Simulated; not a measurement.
# Phonon dispersion of Ta₂C

A single layer of Ta₂C with a hexagonal cell, 2.4 Å from its lowest to its highest nuclei, a = 3.058 Å in the plane. The plot shows phonons computed with PBEsol by density-functional perturbation theory on 6 × 6 × 1 wavevectors (a plane-wave cutoff of 420 eV and 18 × 18 × 1 k-points). The density of states is smoothed a little.

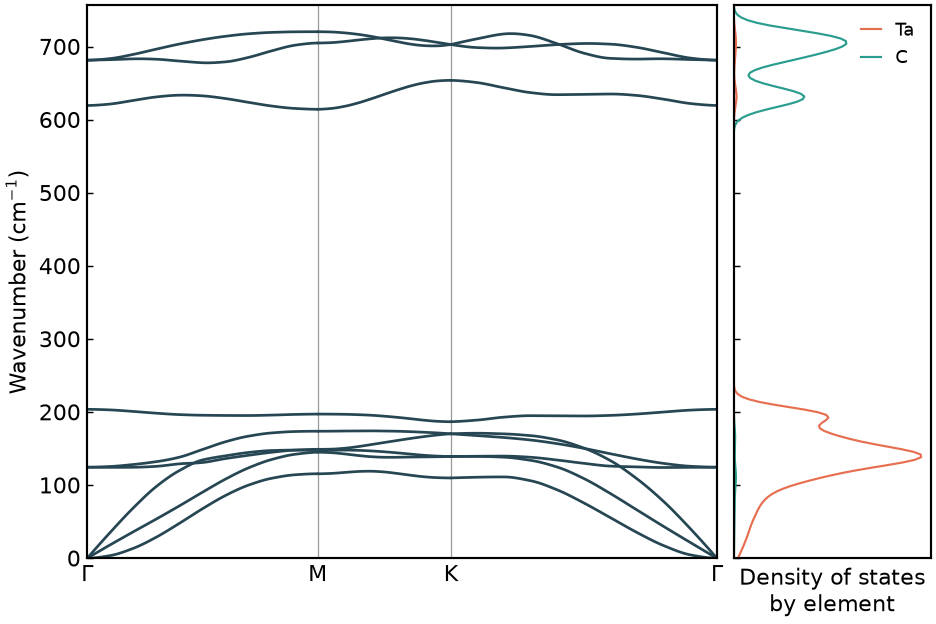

## Questions

1. How many atoms does the primitive cell hold, judging by the number of branches?
2. What is the widest gap in the spectrum on these lines?
3. What is the highest frequency on the path, in cm⁻¹ and in meV?

## Answers

1. Three: there are 9 branches, three for each atom.
2. It runs from 204 to 614 cm⁻¹, with six branches below it.
3. 720 cm⁻¹, which is 89.3 meV.

Ta has most of the kinetic energy under the gap (nearly 100 %), C over it (about 95 %).

The run (DFPT phonons, PBEsol, Ta2C, 3 atoms, k-mesh 18×18×1, cutoff 420 eV, q-mesh 6×6×1) took 9.8 min on 8 threads of Arm Neoverse V2, shared host.
